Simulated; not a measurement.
# 2H-MoS₂ 6 layers, 2H (AA'): electron bands in an electric field

2H-MoS₂ 6 layers, 2H (AA'), a = 3.150 Å in the plane. Calculated with the PBE functional (a plane-wave cutoff of 420 eV and 18 × 18 × 1 k-points). The field stands at right angles to the layer. Each panel has its zero at its own valence-band top.

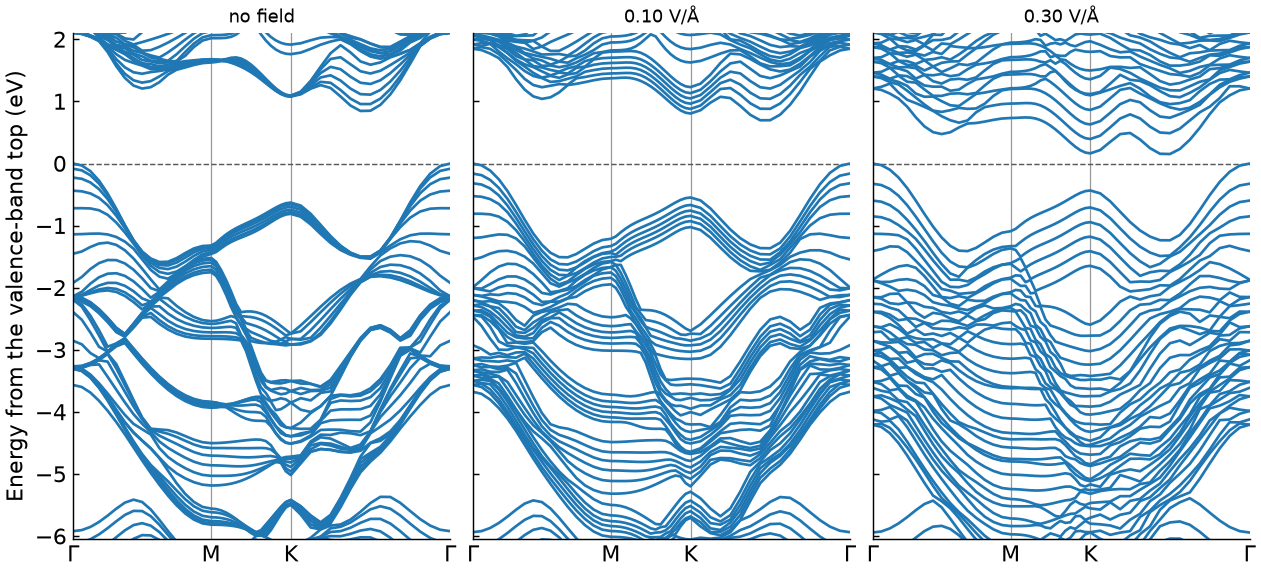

| field | gap on the path (eV) | smallest vertical gap (eV) | valence top | conduction bottom |
| --- | --- | --- | --- | --- |
| no field | 0.85 | 1.71 | Γ | between K and Γ (about 44 % of the way from K) |
| 0.10 V/Å | 0.70 | 1.35 | Γ | between K and Γ (about 44 % of the way from K) |
| 0.30 V/Å | 0.15 | 0.60 | Γ | between Γ and K (about 50 % of the way from Γ) |

The gap on this path is largest with no field, 0.85 eV, and smallest with 0.30 V/Å, 0.15 eV. Gaps from PBE tend to fall short of measured ones, often by a third or more. The run leaves out spin–orbit coupling, which splits some of these bands by up to a few tenths of an eV.

Measured cost of the runs behind these results (PBE-D3(BJ), MoS2, 18 atoms, k-mesh 18×18×1, cutoff 420 eV), all on 4 threads of Arm Neoverse V1, shared host:

| run | runs | wall time |
| --- | --- | --- |
| SCF, bands and DOS | 1 | 2.2 min |
| SCF and bands | 2 | 2.4 to 3.2 min each |
